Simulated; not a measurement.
# Run report: CH₇NSi, molecular dynamics (part 1 of 4)

- system: CH₇NSi
- method: RKS PBE0/STO-3G

It belongs to a series of runs on one base structure; here: dynamics from the start. Figures and captions count atoms from 1; the log counts them from 0 in places.

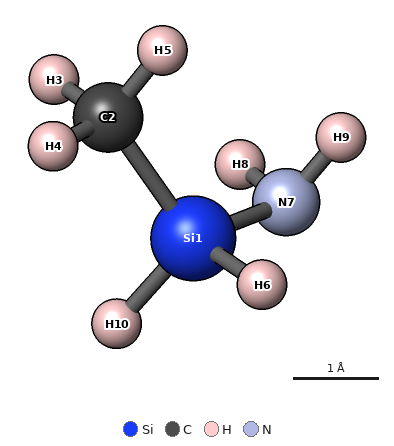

Figure 1. The input geometry (ball-and-stick view, seen at a tilt; atoms are numbered from 1 in the order of the input). Bond lengths as drawn: C–H 1.09 Å, C–Si 1.87 Å, H–N 1.05 Å, H–Si 1.44 Å and N–Si 1.77 Å.

## The input
```yaml
crystal:
  periodic: [false, false, false]
  atoms:
    - { symbol: Si, position_ang: [0.035278, 0.027799, -0.06388] }
    - { symbol: C, position_ang: [-0.032408, 0.048169, 1.809632] }
    - { symbol: H, position_ang: [-1.060581, -0.016528, 2.177702] }
    - { symbol: H, position_ang: [0.519484, -0.800982, 2.224456] }
    - { symbol: H, position_ang: [0.410506, 0.960322, 2.220288] }
    - { symbol: H, position_ang: [1.416122, 0.108083, -0.479236] }
    - { symbol: "N", position_ang: [-0.827949, 1.360965, -0.855515] }
    - { symbol: H, position_ang: [-1.828185, 1.367404, -0.544084] }
    - { symbol: H, position_ang: [-0.459148, 2.276776, -0.50523] }
    - { symbol: H, position_ang: [-0.555219, -1.202507, -0.536533] }
basis:
  gaussian: { orbitals: STO-3G }
hamiltonian:
  xc: pbe0
md:
  timestep: 0.5
  n_steps: 250
  ensemble: nvt_nose_hoover
  temperature: 1500.0
  initial_velocities: maxwell_boltzmann
  seed: 270374
  nose_hoover: { tau: 50.0, chain_length: 1 }
```

Run as:
```bash
dft run input.yaml --threads 1 --pin off --max-ram 2048MiB --backend cpu --events-out ev --progress --plain --runs-dir out
```

## Output
```
Engine: dft, x86_64-unknown-linux-gnu
Functional definition: PBE0
  parameter a = 0.25
  parameter kappa = 0.804
  parameter beta = 0.06672455060314922
  exchange = (1 - a)*pbe_x(kappa = kappa, mu = beta*pi^2/3) + a*exact_x
  correlation = pbe_c(beta = beta)
359 factors; integrals over basis functions are off by at most 9.9e-6 eV
mean field evaluation 1: about -10387.8524 eV, gradient 2.1e1 eV
mean field evaluation 2: about -10388.2076 eV, gradient 1.9e1 eV
mean field evaluation 4: about -10389.2323 eV, gradient 4.2e-1 eV
mean field evaluation 8: about -10389.1978 eV, gradient 1.3e-3 eV
mean field -10389.19782121 eV, -381.7959778782 hartree, gradient 2.2e-5 eV, S^2 0.000000; 0 other end points of the search recorded, 0 dependent functions left out
the calculation of the forces begins
reference -10389.19783798 eV, -381.7959784945 hartree; 17, 17 occupied and 9, 9 virtual orbitals, 359 factors
md step     0: t =     0.00 fs  T =  1500.0 K  F+E_penalty+E_count = -10389.19782121 eV  E_kin = 1.551120 eV  conserved = -10387.64670122 eV  (19 SCF iters)
these checks for a lower state are left out or cut short: starts, cluster_reference, orbital_swaps, neighbouring_geometries, increment
359 factors; integrals over basis functions are off by at most 1.0e-5 eV
mean field evaluation 16: about -10389.1548 eV, gradient 3.4e-5 eV
mean field -10389.15480073 eV, -381.7943969047 hartree, gradient 7.9e-6 eV, S^2 0.000000; 0 other end points of the search recorded, 0 dependent functions left out
the calculation of the forces begins
reference -10389.15481753 eV, -381.7943975222 hartree; 17, 17 occupied and 9, 9 virtual orbitals, 359 factors
md step     1: t =     0.50 fs  T =  1459.6 K  F+E_penalty+E_count = -10389.15480073 eV  E_kin = 1.509296 eV  conserved = -10387.64550569 eV  (24 SCF iters)
[... from here on the SCF iterations and repeated set-up lines of each step are left out, up to the last step ...]
md step     2: t =     1.00 fs  T =  1352.3 K  F+E_penalty+E_count = -10389.04151391 eV  E_kin = 1.398411 eV  conserved = -10387.64311452 eV  (24 SCF iters)
md step     3: t =     1.50 fs  T =  1211.7 K  F+E_penalty+E_count = -10388.89345413 eV  E_kin = 1.253021 eV  conserved = -10387.64048033 eV  (24 SCF iters)
md step     4: t =     2.00 fs  T =  1075.0 K  F+E_penalty+E_count = -10388.75020119 eV  E_kin = 1.111654 eV  conserved = -10387.63867146 eV  (24 SCF iters)
md step     5: t =     2.50 fs  T =   968.4 K  F+E_penalty+E_count = -10388.63944436 eV  E_kin = 1.001453 eV  conserved = -10387.63824387 eV  (24 SCF iters)
md step     6: t =     3.00 fs  T =   899.4 K  F+E_penalty+E_count = -10388.56852647 eV  E_kin = 0.930025 eV  conserved = -10387.63893879 eV  (24 SCF iters)
md step     7: t =     3.50 fs  T =   859.3 K  F+E_penalty+E_count = -10388.52785129 eV  E_kin = 0.888536 eV  conserved = -10387.63999943 eV  (24 SCF iters)
md step     8: t =     4.00 fs  T =   833.7 K  F+E_penalty+E_count = -10388.50182463 eV  E_kin = 0.862065 eV  conserved = -10387.64075511 eV  (23 SCF iters)
md step     9: t =     4.50 fs  T =   811.7 K  F+E_penalty+E_count = -10388.47896669 eV  E_kin = 0.839385 eV  conserved = -10387.64095677 eV  (24 SCF iters)
md step    10: t =     5.00 fs  T =   790.2 K  F+E_penalty+E_count = -10388.45602826 eV  E_kin = 0.817108 eV  conserved = -10387.64073984 eV  (24 SCF iters)
md step    11: t =     5.50 fs  T =   771.9 K  F+E_penalty+E_count = -10388.43628469 eV  E_kin = 0.798201 eV  conserved = -10387.64041343 eV  (24 SCF iters)
md step    12: t =     6.00 fs  T =   761.6 K  F+E_penalty+E_count = -10388.42496482 eV  E_kin = 0.787606 eV  conserved = -10387.64026704 eV  (24 SCF iters)
md step    13: t =     6.50 fs  T =   761.9 K  F+E_penalty+E_count = -10388.42478813 eV  E_kin = 0.787898 eV  conserved = -10387.64044980 eV  (24 SCF iters)
md step    14: t =     7.00 fs  T =   770.7 K  F+E_penalty+E_count = -10388.43359875 eV  E_kin = 0.796978 eV  conserved = -10387.64091412 eV  (24 SCF iters)
md step    15: t =     7.50 fs  T =   782.0 K  F+E_penalty+E_count = -10388.44500785 eV  E_kin = 0.808685 eV  conserved = -10387.64143776 eV  (24 SCF iters)
md step    16: t =     8.00 fs  T =   789.1 K  F+E_penalty+E_count = -10388.45167825 eV  E_kin = 0.815959 eV  conserved = -10387.64174292 eV  (19 SCF iters)
md step    17: t =     8.50 fs  T =   787.9 K  F+E_penalty+E_count = -10388.44945166 eV  E_kin = 0.814797 eV  conserved = -10387.64166760 eV  (25 SCF iters)
md step    18: t =     9.00 fs  T =   780.0 K  F+E_penalty+E_count = -10388.43975134 eV  E_kin = 0.806538 eV  conserved = -10387.64128754 eV  (24 SCF iters)
md step    19: t =     9.50 fs  T =   770.6 K  F+E_penalty+E_count = -10388.42848977 eV  E_kin = 0.796814 eV  conserved = -10387.64087518 eV  (23 SCF iters)
md step    20: t =    10.00 fs  T =   765.7 K  F+E_penalty+E_count = -10388.42209970 eV  E_kin = 0.791802 eV  conserved = -10387.64069046 eV  (24 SCF iters)
md step    21: t =    10.50 fs  T =   768.4 K  F+E_penalty+E_count = -10388.42370434 eV  E_kin = 0.794597 eV  conserved = -10387.64076913 eV  (23 SCF iters)
md step    22: t =    11.00 fs  T =   777.9 K  F+E_penalty+E_count = -10388.43238249 eV  E_kin = 0.804454 eV  conserved = -10387.64094653 eV  (23 SCF iters)
md step    23: t =    11.50 fs  T =   791.6 K  F+E_penalty+E_count = -10388.44521524 eV  E_kin = 0.818580 eV  conserved = -10387.64110884 eV  (23 SCF iters)
md step    24: t =    12.00 fs  T =   806.1 K  F+E_penalty+E_count = -10388.45882664 eV  E_kin = 0.833541 eV  conserved = -10387.64131923 eV  (22 SCF iters)
md step    25: t =    12.50 fs  T =   817.0 K  F+E_penalty+E_count = -10388.46876099 eV  E_kin = 0.844823 eV  conserved = -10387.64163329 eV  (22 SCF iters)
md step    26: t =    13.00 fs  T =   818.7 K  F+E_penalty+E_count = -10388.46908764 eV  E_kin = 0.846633 eV  conserved = -10387.64190191 eV  (22 SCF iters)
md step    27: t =    13.50 fs  T =   806.7 K  F+E_penalty+E_count = -10388.45479399 eV  E_kin = 0.834188 eV  conserved = -10387.64186978 eV  (24 SCF iters)
md step    28: t =    14.00 fs  T =   780.6 K  F+E_penalty+E_count = -10388.42557514 eV  E_kin = 0.807241 eV  conserved = -10387.64144904 eV  (24 SCF iters)
md step    29: t =    14.50 fs  T =   746.1 K  F+E_penalty+E_count = -10388.38731104 eV  E_kin = 0.771515 eV  conserved = -10387.64076601 eV  (23 SCF iters)
md step    30: t =    15.00 fs  T =   712.4 K  F+E_penalty+E_count = -10388.34996459 eV  E_kin = 0.736675 eV  conserved = -10387.64010825 eV  (23 SCF iters)
md step    31: t =    15.50 fs  T =   689.0 K  F+E_penalty+E_count = -10388.32347918 eV  E_kin = 0.712476 eV  conserved = -10387.63967370 eV  (24 SCF iters)
md step    32: t =    16.00 fs  T =   682.6 K  F+E_penalty+E_count = -10388.31475374 eV  E_kin = 0.705822 eV  conserved = -10387.63949215 eV  (23 SCF iters)
md step    33: t =    16.50 fs  T =   696.4 K  F+E_penalty+E_count = -10388.32702695 eV  E_kin = 0.720085 eV  conserved = -10387.63947920 eV  (21 SCF iters)
md step    34: t =    17.00 fs  T =   731.1 K  F+E_penalty+E_count = -10388.36093281 eV  E_kin = 0.756024 eV  conserved = -10387.63957293 eV  (23 SCF iters)
md step    35: t =    17.50 fs  T =   785.6 K  F+E_penalty+E_count = -10388.41521808 eV  E_kin = 0.812367 eV  conserved = -10387.63985347 eV  (24 SCF iters)
md step    36: t =    18.00 fs  T =   855.3 K  F+E_penalty+E_count = -10388.48538753 eV  E_kin = 0.884461 eV  conserved = -10387.64054054 eV  (24 SCF iters)
md step    37: t =    18.50 fs  T =   929.5 K  F+E_penalty+E_count = -10388.56046472 eV  E_kin = 0.961204 eV  conserved = -10387.64179490 eV  (23 SCF iters)
md step    38: t =    19.00 fs  T =   989.5 K  F+E_penalty+E_count = -10388.62088932 eV  E_kin = 1.023210 eV  conserved = -10387.64342745 eV  (23 SCF iters)
md step    39: t =    19.50 fs  T =  1011.6 K  F+E_penalty+E_count = -10388.64171083 eV  E_kin = 1.046073 eV  conserved = -10387.64480933 eV  (23 SCF iters)
md step    40: t =    20.00 fs  T =   976.5 K  F+E_penalty+E_count = -10388.60224380 eV  E_kin = 1.009735 eV  conserved = -10387.64514783 eV  (23 SCF iters)
md step    41: t =    20.50 fs  T =   880.0 K  F+E_penalty+E_count = -10388.49798011 eV  E_kin = 0.909947 eV  conserved = -10387.64397803 eV  (23 SCF iters)
md step    42: t =    21.00 fs  T =   739.6 K  F+E_penalty+E_count = -10388.34744151 eV  E_kin = 0.764806 eV  conserved = -10387.64153358 eV  (23 SCF iters)
md step    43: t =    21.50 fs  T =   591.0 K  F+E_penalty+E_count = -10388.18846007 eV  E_kin = 0.611113 eV  conserved = -10387.63873982 eV  (22 SCF iters)
md step    44: t =    22.00 fs  T =   474.6 K  F+E_penalty+E_count = -10388.06411074 eV  E_kin = 0.490804 eV  conserved = -10387.63676426 eV  (22 SCF iters)
md step    45: t =    22.50 fs  T =   419.6 K  F+E_penalty+E_count = -10388.00502738 eV  E_kin = 0.433901 eV  conserved = -10387.63638028 eV  (22 SCF iters)
md step    46: t =    23.00 fs  T =   432.2 K  F+E_penalty+E_count = -10388.01750242 eV  E_kin = 0.446943 eV  conserved = -10387.63758804 eV  (22 SCF iters)
md step    47: t =    23.50 fs  T =   495.5 K  F+E_penalty+E_count = -10388.08309806 eV  E_kin = 0.512407 eV  conserved = -10387.63972105 eV  (22 SCF iters)
md step    48: t =    24.00 fs  T =   578.4 K  F+E_penalty+E_count = -10388.16850199 eV  E_kin = 0.598062 eV  conserved = -10387.64186063 eV  (23 SCF iters)
md step    49: t =    24.50 fs  T =   648.5 K  F+E_penalty+E_count = -10388.23960148 eV  E_kin = 0.670582 eV  conserved = -10387.64324927 eV  (22 SCF iters)
md step    50: t =    25.00 fs  T =   684.0 K  F+E_penalty+E_count = -10388.27349445 eV  E_kin = 0.707345 eV  conserved = -10387.64350928 eV  (22 SCF iters)
md step    51: t =    25.50 fs  T =   679.6 K  F+E_penalty+E_count = -10388.26480927 eV  E_kin = 0.702774 eV  conserved = -10387.64267417 eV  (23 SCF iters)
md step    52: t =    26.00 fs  T =   646.2 K  F+E_penalty+E_count = -10388.22549255 eV  E_kin = 0.668261 eV  conserved = -10387.64113352 eV  (20 SCF iters)
md step    53: t =    26.50 fs  T =   605.7 K  F+E_penalty+E_count = -10388.17880471 eV  E_kin = 0.626342 eV  conserved = -10387.63951966 eV  (22 SCF iters)
md step    54: t =    27.00 fs  T =   581.3 K  F+E_penalty+E_count = -10388.14943895 eV  E_kin = 0.601077 eV  conserved = -10387.63848252 eV  (22 SCF iters)
md step    55: t =    27.50 fs  T =   588.2 K  F+E_penalty+E_count = -10388.15341716 eV  E_kin = 0.608250 eV  conserved = -10387.63838106 eV  (22 SCF iters)
md step    56: t =    28.00 fs  T =   628.4 K  F+E_penalty+E_count = -10388.19241253 eV  E_kin = 0.649804 eV  conserved = -10387.63911715 eV  (22 SCF iters)
md step    57: t =    28.50 fs  T =   691.3 K  F+E_penalty+E_count = -10388.25500366 eV  E_kin = 0.714906 eV  conserved = -10387.64025984 eV  (22 SCF iters)
md step    58: t =    29.00 fs  T =   760.2 K  F+E_penalty+E_count = -10388.32315241 eV  E_kin = 0.786096 eV  conserved = -10387.64131645 eV  (22 SCF iters)
md step    59: t =    29.50 fs  T =   818.9 K  F+E_penalty+E_count = -10388.37989960 eV  E_kin = 0.846773 eV  conserved = -10387.64192620 eV  (23 SCF iters)
md step    60: t =    30.00 fs  T =   857.7 K  F+E_penalty+E_count = -10388.41516259 eV  E_kin = 0.886922 eV  conserved = -10387.64193817 eV  (22 SCF iters)
md step    61: t =    30.50 fs  T =   875.7 K  F+E_penalty+E_count = -10388.42815058 eV  E_kin = 0.905527 eV  conserved = -10387.64146216 eV  (23 SCF iters)
md step    62: t =    31.00 fs  T =   878.9 K  F+E_penalty+E_count = -10388.42563935 eV  E_kin = 0.908896 eV  conserved = -10387.64086145 eV  (23 SCF iters)
md step    63: t =    31.50 fs  T =   875.5 K  F+E_penalty+E_count = -10388.41643655 eV  E_kin = 0.905320 eV  conserved = -10387.64058910 eV  (23 SCF iters)
md step    64: t =    32.00 fs  T =   869.1 K  F+E_penalty+E_count = -10388.40471269 eV  E_kin = 0.898749 eV  conserved = -10387.64083558 eV  (23 SCF iters)
md step    65: t =    32.50 fs  T =   856.6 K  F+E_penalty+E_count = -10388.38692723 eV  E_kin = 0.885823 eV  conserved = -10387.64139217 eV  (23 SCF iters)
md step    66: t =    33.00 fs  T =   830.7 K  F+E_penalty+E_count = -10388.35505748 eV  E_kin = 0.858998 eV  conserved = -10387.64171798 eV  (22 SCF iters)
md step    67: t =    33.50 fs  T =   787.3 K  F+E_penalty+E_count = -10388.30460375 eV  E_kin = 0.814160 eV  conserved = -10387.64132695 eV  (22 SCF iters)
md step    68: t =    34.00 fs  T =   732.5 K  F+E_penalty+E_count = -10388.24177507 eV  E_kin = 0.757481 eV  conserved = -10387.64016005 eV  (22 SCF iters)
md step    69: t =    34.50 fs  T =   682.9 K  F+E_penalty+E_count = -10388.18429338 eV  E_kin = 0.706159 eV  conserved = -10387.63871505 eV  (22 SCF iters)
md step    70: t =    35.00 fs  T =   658.8 K  F+E_penalty+E_count = -10388.15392783 eV  E_kin = 0.681260 eV  conserved = -10387.63779280 eV  (20 SCF iters)
md step    71: t =    35.50 fs  T =   673.4 K  F+E_penalty+E_count = -10388.16456845 eV  E_kin = 0.696326 eV  conserved = -10387.63795697 eV  (22 SCF iters)
md step    72: t =    36.00 fs  T =   724.6 K  F+E_penalty+E_count = -10388.21376772 eV  E_kin = 0.749264 eV  conserved = -10387.63911410 eV  (23 SCF iters)
md step    73: t =    36.50 fs  T =   796.1 K  F+E_penalty+E_count = -10388.28385410 eV  E_kin = 0.823256 eV  conserved = -10387.64061580 eV  (23 SCF iters)
md step    74: t =    37.00 fs  T =   866.0 K  F+E_penalty+E_count = -10388.35130039 eV  E_kin = 0.895538 eV  conserved = -10387.64176980 eV  (23 SCF iters)
md step    75: t =    37.50 fs  T =   916.2 K  F+E_penalty+E_count = -10388.39714458 eV  E_kin = 0.947404 eV  conserved = -10387.64224914 eV  (23 SCF iters)
md step    76: t =    38.00 fs  T =   937.6 K  F+E_penalty+E_count = -10388.41237163 eV  E_kin = 0.969597 eV  conserved = -10387.64211958 eV  (23 SCF iters)
md step    77: t =    38.50 fs  T =   930.4 K  F+E_penalty+E_count = -10388.39742410 eV  E_kin = 0.962106 eV  conserved = -10387.64162553 eV  (23 SCF iters)
md step    78: t =    39.00 fs  T =   900.2 K  F+E_penalty+E_count = -10388.35870265 eV  E_kin = 0.930890 eV  conserved = -10387.64101530 eV  (23 SCF iters)
md step    79: t =    39.50 fs  T =   855.3 K  F+E_penalty+E_count = -10388.30500696 eV  E_kin = 0.884493 eV  conserved = -10387.64040118 eV  (23 SCF iters)
md step    80: t =    40.00 fs  T =   804.6 K  F+E_penalty+E_count = -10388.24554834 eV  E_kin = 0.832011 eV  conserved = -10387.63981892 eV  (23 SCF iters)
md step    81: t =    40.50 fs  T =   756.5 K  F+E_penalty+E_count = -10388.18916954 eV  E_kin = 0.782245 eV  conserved = -10387.63929453 eV  (23 SCF iters)
md step    82: t =    41.00 fs  T =   718.7 K  F+E_penalty+E_count = -10388.14384103 eV  E_kin = 0.743167 eV  conserved = -10387.63887266 eV  (22 SCF iters)
md step    83: t =    41.50 fs  T =   697.6 K  F+E_penalty+E_count = -10388.11604954 eV  E_kin = 0.721359 eV  conserved = -10387.63856208 eV  (22 SCF iters)
md step    84: t =    42.00 fs  T =   698.2 K  F+E_penalty+E_count = -10388.11072561 eV  E_kin = 0.721954 eV  conserved = -10387.63830960 eV  (23 SCF iters)
md step    85: t =    42.50 fs  T =   724.5 K  F+E_penalty+E_count = -10388.13189405 eV  E_kin = 0.749169 eV  conserved = -10387.63811849 eV  (22 SCF iters)
md step    86: t =    43.00 fs  T =   779.2 K  F+E_penalty+E_count = -10388.18232166 eV  E_kin = 0.805782 eV  conserved = -10387.63820162 eV  (23 SCF iters)
md step    87: t =    43.50 fs  T =   860.6 K  F+E_penalty+E_count = -10388.26021013 eV  E_kin = 0.889902 eV  conserved = -10387.63888685 eV  (24 SCF iters)
md step    88: t =    44.00 fs  T =   958.0 K  F+E_penalty+E_count = -10388.35454562 eV  E_kin = 0.990639 eV  conserved = -10387.64023640 eV  (20 SCF iters)
md step    89: t =    44.50 fs  T =  1051.9 K  F+E_penalty+E_count = -10388.44453982 eV  E_kin = 1.087727 eV  conserved = -10387.64178375 eV  (24 SCF iters)
md step    90: t =    45.00 fs  T =  1120.2 K  F+E_penalty+E_count = -10388.50675200 eV  E_kin = 1.158371 eV  conserved = -10387.64275875 eV  (24 SCF iters)
md step    91: t =    45.50 fs  T =  1149.1 K  F+E_penalty+E_count = -10388.52658131 eV  E_kin = 1.188234 eV  conserved = -10387.64261256 eV  (24 SCF iters)
md step    92: t =    46.00 fs  T =  1140.6 K  F+E_penalty+E_count = -10388.50652604 eV  E_kin = 1.179484 eV  conserved = -10387.64133981 eV  (24 SCF iters)
md step    93: t =    46.50 fs  T =  1112.9 K  F+E_penalty+E_count = -10388.46615913 eV  E_kin = 1.150871 eV  conserved = -10387.63951588 eV  (24 SCF iters)
md step    94: t =    47.00 fs  T =  1092.6 K  F+E_penalty+E_count = -10388.43374096 eV  E_kin = 1.129805 eV  conserved = -10387.63794096 eV  (22 SCF iters)
md step    95: t =    47.50 fs  T =  1102.6 K  F+E_penalty+E_count = -10388.43374019 eV  E_kin = 1.140199 eV  conserved = -10387.63733905 eV  (23 SCF iters)
md step    96: t =    48.00 fs  T =  1152.3 K  F+E_penalty+E_count = -10388.47561198 eV  E_kin = 1.191521 eV  conserved = -10387.63800910 eV  (22 SCF iters)
md step    97: t =    48.50 fs  T =  1232.1 K  F+E_penalty+E_count = -10388.54904224 eV  E_kin = 1.274041 eV  conserved = -10387.63967683 eV  (22 SCF iters)
md step    98: t =    49.00 fs  T =  1317.6 K  F+E_penalty+E_count = -10388.62787642 eV  E_kin = 1.362458 eV  conserved = -10387.64164315 eV  (22 SCF iters)
md step    99: t =    49.50 fs  T =  1379.0 K  F+E_penalty+E_count = -10388.68065358 eV  E_kin = 1.426005 eV  conserved = -10387.64312338 eV  (22 SCF iters)
md step   100: t =    50.00 fs  T =  1392.8 K  F+E_penalty+E_count = -10388.68276407 eV  E_kin = 1.440300 eV  conserved = -10387.64355609 eV  (22 SCF iters)
md step   101: t =    50.50 fs  T =  1350.2 K  F+E_penalty+E_count = -10388.62543080 eV  E_kin = 1.396264 eV  conserved = -10387.64276642 eV  (22 SCF iters)
md step   102: t =    51.00 fs  T =  1260.3 K  F+E_penalty+E_count = -10388.51874770 eV  E_kin = 1.303268 eV  conserved = -10387.64101079 eV  (22 SCF iters)
md step   103: t =    51.50 fs  T =  1146.4 K  F+E_penalty+E_count = -10388.38785901 eV  E_kin = 1.185491 eV  conserved = -10387.63893991 eV  (22 SCF iters)
md step   104: t =    52.00 fs  T =  1036.9 K  F+E_penalty+E_count = -10388.26300072 eV  E_kin = 1.072274 eV  conserved = -10387.63736747 eV  (24 SCF iters)
md step   105: t =    52.50 fs  T =   953.8 K  F+E_penalty+E_count = -10388.16723459 eV  E_kin = 0.986319 eV  conserved = -10387.63679911 eV  (23 SCF iters)
md step   106: t =    53.00 fs  T =   905.5 K  F+E_penalty+E_count = -10388.10883802 eV  E_kin = 0.936321 eV  conserved = -10387.63710324 eV  (20 SCF iters)
md step   107: t =    53.50 fs  T =   888.1 K  F+E_penalty+E_count = -10388.08304458 eV  E_kin = 0.918385 eV  conserved = -10387.63771379 eV  (23 SCF iters)
md step   108: t =    54.00 fs  T =   893.2 K  F+E_penalty+E_count = -10388.08028788 eV  E_kin = 0.923690 eV  conserved = -10387.63813721 eV  (23 SCF iters)
md step   109: t =    54.50 fs  T =   914.5 K  F+E_penalty+E_count = -10388.09369369 eV  E_kin = 0.945684 eV  conserved = -10387.63823429 eV  (23 SCF iters)
md step   110: t =    55.00 fs  T =   950.1 K  F+E_penalty+E_count = -10388.12143377 eV  E_kin = 0.982530 eV  conserved = -10387.63816266 eV  (23 SCF iters)
md step   111: t =    55.50 fs  T =  1001.0 K  F+E_penalty+E_count = -10388.16447208 eV  E_kin = 1.035070 eV  conserved = -10387.63818862 eV  (24 SCF iters)
md step   112: t =    56.00 fs  T =  1066.6 K  F+E_penalty+E_count = -10388.22250311 eV  E_kin = 1.102943 eV  conserved = -10387.63851238 eV  (24 SCF iters)
md step   113: t =    56.50 fs  T =  1142.6 K  F+E_penalty+E_count = -10388.29079140 eV  E_kin = 1.181504 eV  conserved = -10387.63916750 eV  (23 SCF iters)
md step   114: t =    57.00 fs  T =  1219.6 K  F+E_penalty+E_count = -10388.35954042 eV  E_kin = 1.261158 eV  conserved = -10387.64000561 eV  (24 SCF iters)
md step   115: t =    57.50 fs  T =  1285.6 K  F+E_penalty+E_count = -10388.41608465 eV  E_kin = 1.329461 eV  conserved = -10387.64075060 eV  (23 SCF iters)
md step   116: t =    58.00 fs  T =  1329.9 K  F+E_penalty+E_count = -10388.44907788 eV  E_kin = 1.375200 eV  conserved = -10387.64109715 eV  (23 SCF iters)
md step   117: t =    58.50 fs  T =  1347.1 K  F+E_penalty+E_count = -10388.45317793 eV  E_kin = 1.393009 eV  conserved = -10387.64082136 eV  (23 SCF iters)
md step   118: t =    59.00 fs  T =  1341.0 K  F+E_penalty+E_count = -10388.43244038 eV  E_kin = 1.386706 eV  conserved = -10387.63990450 eV  (23 SCF iters)
```

Run time: the PBE0/STO-3G dynamics run behind this (10 atoms in its input) took 1.8 min of wall time on one thread of AMD EPYC 9R45 (Zen 5), with a peak memory of 0.1 GiB. The host was shared, so the time is rough. The program was a development build.
